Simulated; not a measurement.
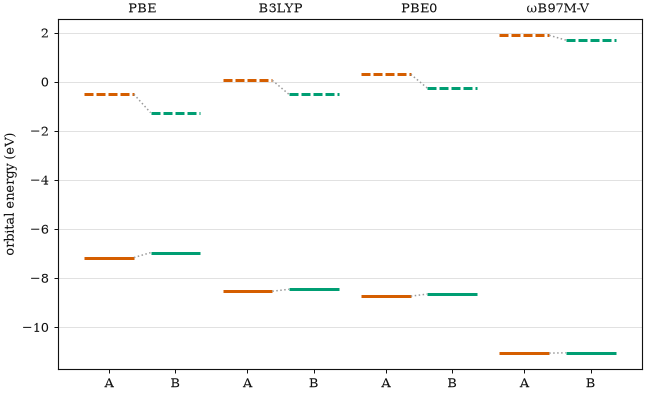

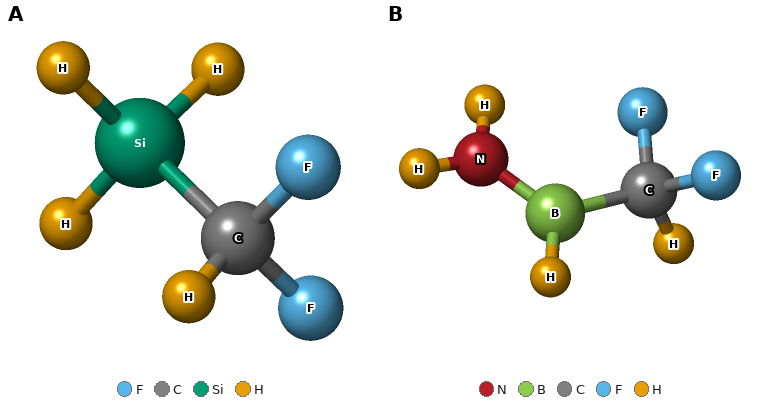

One change: A, CH₄F₂Si (SMILES FC(F)[SiH3]), becomes B, CH₄BF₂N (SMILES NBC(F)F). SiH₃ on C is replaced by BNH₃ (bound through B). HOMO (solid) and LUMO (dashed) computed in def2-TZVPP at PBE0-D4/def2-TZVP geometries, both minima by their frequencies, gas phase. Empty levels above zero depend strongly on the basis.

**What does the change do to HOMO and LUMO?**

PBE: the HOMO rises by 0.20 eV, the LUMO falls by 0.75 eV, and the separation goes from 6.65 to 5.70 eV. B3LYP: the HOMO rises by 0.08 eV, the LUMO falls by 0.57 eV, and the separation goes from 8.59 to 7.94 eV. PBE0: the HOMO rises by 0.09 eV, the LUMO falls by 0.56 eV, and the separation goes from 9.04 to 8.39 eV. ωB97M-V: the HOMO hardly moves, the LUMO falls by 0.20 eV, and the separation goes from 12.95 to 12.74 eV.

**Do the functionals agree on the effect?**

They agree on the direction for both levels; the HOMO shift lies between 0.01 and 0.20 eV and the LUMO shift between −0.75 and −0.20 eV, while the separations themselves differ by up to 7.0 eV between functionals.

Note: one conformer of each flexible molecule.
